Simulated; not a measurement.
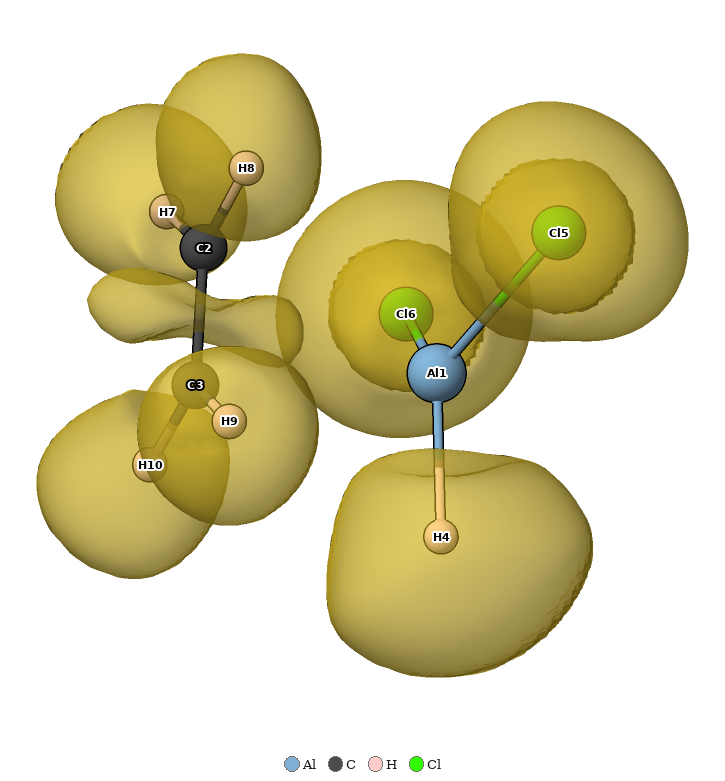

The picture shows: AlCl$_{2}$H···C$_{2}$H$_{4}$. Isosurface of the electron localisation function at 0.8 (yellow), seen at a tilt. Core shells and regions of very low density are left out.

The product side of a reaction path; geometry: PBE0-D4/def2-TZVP.

Computed with an electronic-structure code, RKS PBE0-D4/def2-TZVPP.

Input file:

```
crystal:
  periodic: [false, false, false]
  atoms:
    - {symbol: Al, position_ang: [-0.765897, -1.129020, -0.231747]}
    - {symbol: C, position_ang: [0.509664, 0.887257, 0.743379]}
    - {symbol: C, position_ang: [0.707163, 0.854767, -0.578749]}
    - {symbol: H, position_ang: [-0.607810, -1.295283, -1.787907]}
    - {symbol: Cl, position_ang: [-2.602173, -0.389281, 0.506950]}
    - {symbol: Cl, position_ang: [0.290159, -2.461883, 1.022415]}
    - {symbol: H, position_ang: [1.177383, 0.375439, 1.426736]}
    - {symbol: H, position_ang: [-0.318878, 1.435294, 1.177037]}
    - {symbol: H, position_ang: [0.057975, 1.390780, -1.263602]}
    - {symbol: H, position_ang: [1.552512, 0.332030, -1.014413]}
basis:
  gaussian: {orbitals: def2-TZVPP}
hamiltonian: {xc: pbe0, dispersion: d4}
output: {orbitals: {seedname: orbitals}}
```

Run with:

```sh
dft run in.yaml --threads 4 --pin off --events-out ev --progress --plain --max-ram 9574MiB
```

Q: Identify the bonds, lone pairs and shells in this picture.

A: The surface consists of one region between bonded C–C atoms (shared pairs), five regions around hydrogen nuclei and two regions on Cl in which the atom's valence shell and bonds are merged.

Values along some short contacts:
C3···Al1 (2.50 Å): the ELF peaks at about 0.75 in the valence shell of C, 0.9 Å from its nucleus, and is about 0.60 at the midpoint. C–C (1.34 Å): the ELF peaks at about 0.95 between the atoms: a multiple bond.

Timing: the PBE0-D4/def2-TZVPP run behind this (10 atoms in its input) took 6 s of wall time on 4 threads of Intel Xeon at 2.5 GHz. The host was shared with other jobs. The program was a development build.
